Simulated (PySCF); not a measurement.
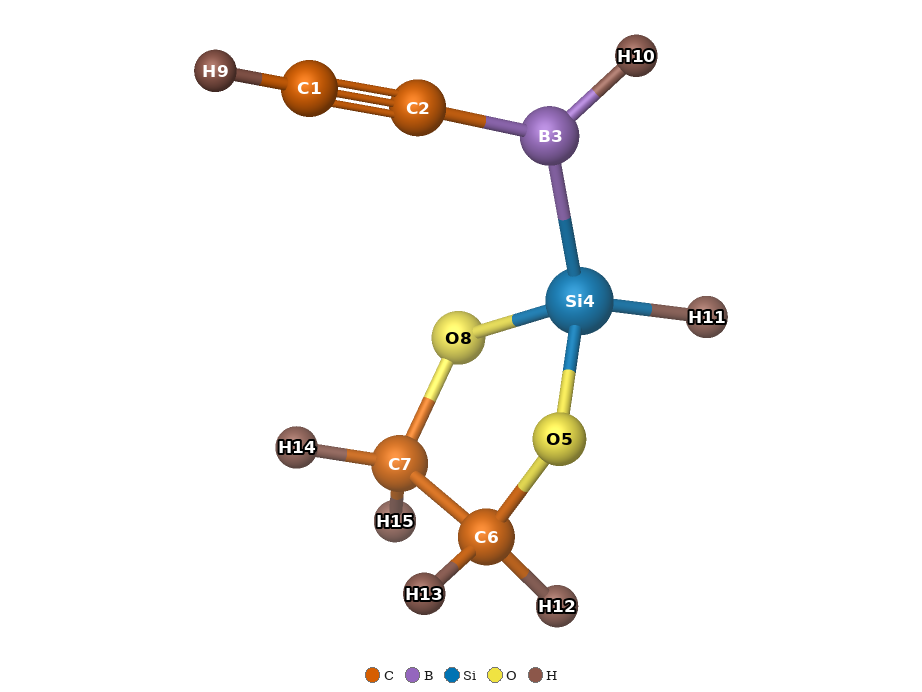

The computed structure is the end point of a GFN2-xTB optimisation. No frequency run is at hand to confirm it as a minimum. Properties computed with B3LYP/pcJ-1 indirect spin-spin coupling, non-relativistic, gas phase (PySCF 2.14.0). Isotopes: 11B, 13C, 1H, 17O, 29Si.

Give the spin–spin coupling constants of these pairs, with the number of bonds between them: Si4/O5, B3/O8, B3/H11, B3/C6.

```csv
pair,bonds apart,J (Hz)
"Si4, O5",1,−35.1
"B3, O8",2,−3.9
"B3, H11",2,32.2
"B3, C6",3,1.2
```

The geometry is semi-empirical. Around B, Si such bond lengths and angles can be off by a tenth of an ångström or more and by several degrees, and values that hang on the shape move with them.

Timing: the B3LYP/pcJ-1 indirect spin-spin coupling run behind this (15 atoms in its input) took 2.9 min of wall time on one thread of Arm Neoverse N1, with a peak memory of 1.2 GiB. The host was shared, so the time is rough.
